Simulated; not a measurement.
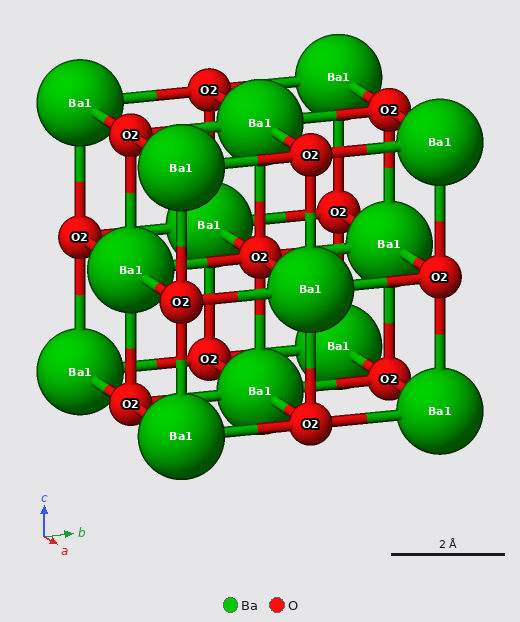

Fig. 1: The input geometry (ball-and-stick view of the cell 4 times as large as that of the calculation, set on its symmetry axes, seen slightly off an axis; atoms are numbered from 1 in the order of the input). An atom can appear more than once, as a periodic image. Near neighbours in the periodic cell (some may lie outside the picture): Ba has 6 O at 2.47 Å; O has 6 Ba at 2.47 Å.

# Single-point calculation of BaO

The run: single-point calculation of BaO (2 atoms in the cell). Method and program: DFT, LDA, PAW with the program's default frozen-core files, scalar-relativistic, no spin polarisation.

Its volume is 0.75 times that of the source entry. It belongs to a series of runs on one base structure; here: volume scaled by 0.754, to set the pressure. Figures and captions count atoms from 1; the log counts them from 0 in places.

## The input
```yaml
crystal:
  lattice:
    - [0.0, 2.4728469684, 2.4728469684]
    - [2.4728469684, 0.0, 2.4728469684]
    - [2.4728469684, 2.4728469684, 0.0]
  atoms:
    - { symbol: Ba, position: [0.0, 0.0, 0.0] }
    - { symbol: O, position: [0.5, 0.5, 0.5] }
kpoints:
  mp_grid: { grid: [14, 14, 14] }
scf:
  occupations: { method: fermi_dirac, width: 0.1 }
hamiltonian:
  xc: lda
  pseudopotentials: { kind: paw }
output:
  forces: true
  stress: true
  eigenvalues: true
```

Hardware: 1 thread of AMD EPYC (Zen 3), 64 GiB of memory available, shared host.

Launch command:
```bash
dft run input.yaml --threads 1 --pin off --max-ram 3584MiB --backend cpu --events-out ev --progress --plain --runs-dir out
```

## The program's output
```
Engine: dft, x86_64-unknown-linux-gnu
Pseudopotentials: kind: paw
Pseudopotential: Ba, paw, valence charge 10, recommended cutoff 420 eV (normal), Ba.paw
Pseudopotential: O, paw, valence charge 6, recommended cutoff 420 eV (normal), O.paw
Functional definition: SPW92
  exchange = slater_x
  correlation = pw_c
Crystal: 2 atoms, lattice volume = 30.243 Å³
Basis set: ecut = 420 eV, 609 PW (Γ)
Bands: 12, of which v1, the nominal top of the filled ones, is band 8 counted from 1 (7 counted from 0)
Symmetry: 48 space group operations
Space group: Fm-3m (ITA 225), of the structure as read, at distance tolerance 3.1e-5 Å
k-points: 104 of 2744
Non-local potential: Ba, projectors of the file, l = 0: 3, l = 1: 2, l = 2: 2, l = 3: 2
Non-local potential: O, projectors of the file, l = 0: 2, l = 1: 2, l = 2: 1
PAW form: soft (Blöchl's): semilocal exchange-correlation on the pseudo side does not see the compensation charge
PAW frozen core: Ba, regenerated for the run's functional, and the local potential with it (the file was generated under x = pbe(κ = 0.804, μ = 0.2195149727645171), c = pbe(β = 0.06672455060314922))
PAW frozen core: O, regenerated for the run's functional, and the local potential with it (the file was generated under x = pbe(κ = 0.804, μ = 0.2195149727645171), c = pbe(β = 0.06672455060314922))
PAW one-centre angular grid: Ba, 194 points (default); XC on 64 Gauss nodes
PAW one-centre angular grid: O, 110 points (default); XC on 64 Gauss nodes
Initial density: superposition of atomic densities (neutral atoms: chi_scale 0, normalization atom), corrected by the library's trained network
Initial wavefunctions: pseudopotential atomic-orbital guess
Functional: x = slater, c = lda
SCF iter   1: F=—  HF=-6336.517808 eV  |F-HF|=—  |Δ(HF+E_count)|=         —  Δρ=1.03e-2  dr2=3.07e-2  ethr=1.77e-3  ⟨swp⟩=7.5  Hψ=10174  notcnv=0
preconditioner: auto → none  [metal: Δε(μ)=0.103 eV  Ē_g=16.505 eV  σ=0.100 eV  W_gap=0.25  n_scr=8 (ndim 8)  ℏωp=27.0 eV  f_vac=0.000  D(μ)=0.19/eV (n_scr^D=0)  sad-step TF]
SCF iter   2: F=—  HF=-6336.512630 eV  |F-HF|=—  |Δ(HF+E_count)|=   5.18e-3  Δρ=5.37e-3  dr2=9.20e-3  ethr=1.92e-4  ⟨swp⟩=1.8  Hψ=2279  notcnv=0
SCF iter   3: F=—  HF=-6336.510523 eV  |F-HF|=—  |Δ(HF+E_count)|=   2.11e-3  Δρ=4.55e-4  dr2=2.45e-5  ethr=5.75e-5  ⟨swp⟩=2.2  Hψ=1998  notcnv=0
SCF iter   4: F=—  HF=-6336.510515 eV  |F-HF|=—  |Δ(HF+E_count)|=   7.53e-6  Δρ=6.29e-5  dr2=1.04e-6  ethr=1.53e-7  ⟨swp⟩=2.2  Hψ=2028  notcnv=0
iter 5 did not close the SCF: its close was put off for the readings that it lacked (scf_convergence_deferred on its scf_iter line)
SCF iter   5: F=-6336.510515 eV  HF=-6336.510515 eV  |F-HF|=3.09e-8  |Δ(HF+E_count)|=   1.90e-7  Δρ=1.42e-5  dr2=3.72e-8  ethr=6.51e-9  ⟨swp⟩=2.1  Hψ=1706  notcnv=0
SCF iter   6: F=-6336.510515 eV  HF=-6336.510515 eV  |F-HF|=4.83e-10  |Δ(HF+E_count)|=   1.48e-8  Δρ=1.86e-6  dr2=6.13e-10  ethr=2.32e-10  ⟨swp⟩=3.1  Hψ=4621  notcnv=0
SCF 1 converged in 6 iterations: F = -6336.510515 eV  dr2 = 6.13e-10
  greatest PAW one-centre occupation: 0.958 electrons in one spin orbital (limit 2), on the Ba atom at site 0 (counted from 0), in its partial waves of l = 0
SCF converged after 6 iterations
Free energy (F): -6336.510515 eV
Harris-Foulkes:  -6336.510515 eV  (|F-HF|=4.83e-10)
Internal energy: -6336.505583 eV  (E = F + TS)
E sigma→0 (E₀):  -6336.508049 eV
Entropy (-TS):   -0.004932 eV (-2.466 meV/atom)
Fermi energy:    14.190646 eV
--- Per-component energies (eV) ---
  E_band       = 58.796510
  E_kinetic    = 359.039861
  E_local      = -417.637956  (includes V_loc(G=0)·N_el)
  E_nonlocal   = 112.217133
  E_hartree    = 159.787107
  E_xc         = -246.067797
  E_vxc        = -237.718823  (∫ρ·V_xc dr)
  E_paw        = -5206.120660  (= ΣΔE_a)
  E_vpaw       = -76.679888  (= ΣTr[D̂ρ^β])
  E_aug_tail   = 0.002535  (compensation charges beyond the density's cutoff)
  E_ewald      = -1098.105244
  E_core_change = 0.379437  (= ΣΔE_core)
  E_smearing   = -0.004932  (= −TS)
  E_closure    = 0.000000  (closes the sum)
  Σ components = -6336.510515   (vs F -6336.510515, Δ=0.00e0)
--- Forces (eV/Å), atoms counted from 1 ---
  atom   1  Ba    -0.00000000     0.00000000    -0.00000000
  atom   2  O      0.00000000    -0.00000000    -0.00000000
  max |Σ_I F_I| component: 2.33e-29 eV/Å
--- Stress (GPa, compression-positive) ---
       45.568656       0.000000      -0.000000
        0.000000      45.568656       0.000000
       -0.000000      -0.000000      45.568656
  P = ⅓ Tr σ = 45.5687 GPa (455.687 kbar)
--- Band table (eV; the first three rows and the last of 104) ---
  k-point 0: bands = ["-12.7348", "-1.8074", "4.0143", "4.0143", "4.0143", "12.2441", "12.2441", "12.2441", "18.0025", "18.0025", "18.0025", "19.0218"]
  k-point 1: bands = ["-12.6922", "-1.9249", "4.0055", "4.0055", "4.0064", "12.1089", "12.1261", "12.1261", "17.7816", "18.1240", "18.1240", "19.3145"]
  k-point 2: bands = ["-12.5692", "-2.2530", "3.9815", "3.9815", "3.9818", "11.7653", "11.8148", "11.8148", "17.4840", "18.4796", "18.4796", "20.0902"]
  k-point 103: bands = ["-11.4185", "-3.3652", "1.0641", "1.5167", "4.0090", "10.8963", "13.4707", "13.6903", "16.9455", "18.7146", "22.3899", "23.5287"]
```

## Summary

```csv
quantity,value
outcome,converged
space group (tolerance 0.01 Å),Fm-3m (225)
electrons treated,16
free energy,−6336.5105 eV
Fermi energy,14.191 eV
pressure,45.57 GPa
largest force (length of the vector),under 0.001 eV/Å
wall time,4.8 s
peak memory,0.37 GiB
```

## Notes

The cell is under a pressure of 46 GPa at this level, so it is not at its equilibrium volume.
